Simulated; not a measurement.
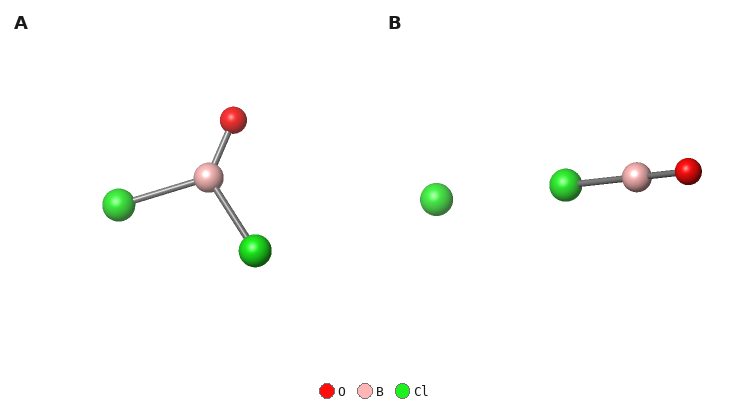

2 stationary structures of one formula. State: charge −1, singlet. Geometries: PBE0-D4/def2-TZVPD. Electronic energies: RHF-CCSD(T) (frozen core)/def2-TZVPPD, without zero-point energy. No frequency run is at hand to confirm each as a minimum.

**Which is lowest in energy, and by how much?**

A is lowest (C2v); B lies 25.8 kcal/mol above it (C∞v).

Two timed runs behind this (CCSD(T)/def2-TZVPPD; inputs of 4 atoms) took 20 s of wall time each, on 2 threads of Arm Neoverse V2. The hosts were shared with other jobs. The program was a development build.
